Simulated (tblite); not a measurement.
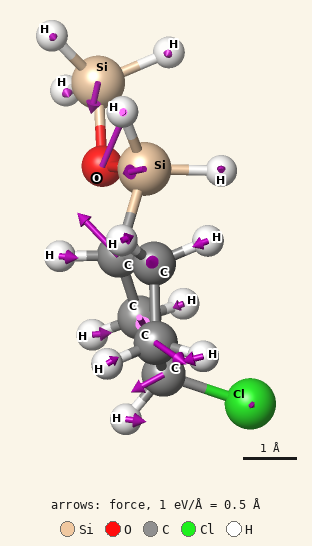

Starting geometry of C$_{5}$H$_{13}$ClOSi$_{2}$ with the computed forces as purple arrows. Style: ball-and-stick. Shown from a free direction.

Theory: GFN2-xTB geometry optimisation, gas phase (tblite 0.8.0). 

**What follows when this structure is relaxed?**

It isn't relaxed: the largest force vector, on the O atom, is 2.73 eV/Å. The final displacements have little in common with the starting forces (cosine between the two patterns 0.20). The largest move after the best rigid fit is that of an H atom, 1.75 Å. By element the largest moves are H 1.75 Å, O 1.14 Å, Si 0.72 Å, C 0.40 Å, Cl 0.27 Å. Near-neighbour distances that change, for instance: Si–Si 2.851 → 3.208 Å, O–Si 1.717 → 1.620 Å, C–C 1.490 → 1.543 Å, C–C 1.498 → 1.531 Å. Among the angles between lasting bonds that change: Si–O–Si 112.9° → 164.3°, C–C–H 106.2° → 113.3°, O–Si–H 111.8° → 104.9°. Among other motions, torsion angles change about C–C by about 20°. After 139 geometry steps the energy has fallen by 18.5 kcal/mol. Cost: 2.8 s on 1 thread of Arm Neoverse N1 (shared host).
